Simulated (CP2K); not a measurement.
# 2-carboxythiophene: bond lengths and angles

2-carboxythiophene (C₅H₄O₂S), its geometry optimised with PBE in CP2K. Hydrogen atoms carry no label.

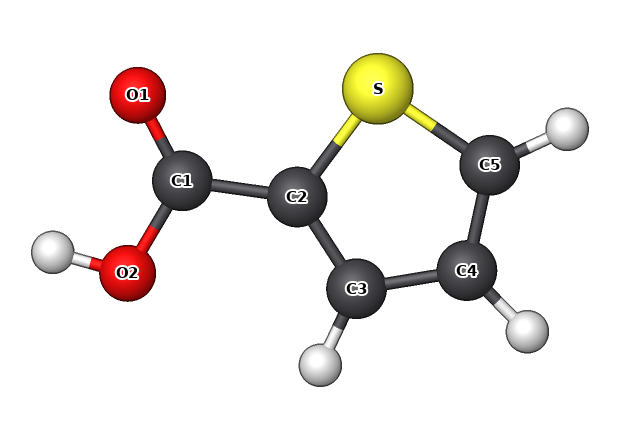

All atoms other than hydrogen lie in one plane, to within 0.01 Å. Among the bonds without hydrogen the shortest is an O–C bond with 1.227 Å, the longest a C–S bond with 1.729 Å.

| bond | length (Å) |
| --- | --- |
| O1–C1 | 1.227 |
| C1–O2 | 1.381 |
| C1–C2 | 1.463 |
| C2–C3 | 1.386 |
| C2–S | 1.729 |
| C3–C4 | 1.415 |
| C4–C5 | 1.383 |
| C5–S | 1.710 |

| angle | degrees |
| --- | --- |
| O1–C1–O2 | 122.7 |
| O1–C1–C2 | 124.8 |
| O2–C1–C2 | 112.5 |
| C1–C2–C3 | 130.1 |
| C1–C2–S | 118.5 |
| C3–C2–S | 111.4 |
| C2–C3–C4 | 112.5 |
| C3–C4–C5 | 112.1 |
| C4–C5–S | 112.4 |
| C2–S–C5 | 91.6 |

Run time: 6.5 min on 2 threads of Arm Neoverse V1, shared host (CP2K, relaxation, PBE, C5H4O2S, 12 atoms, basis TZV2P-MOLOPT).
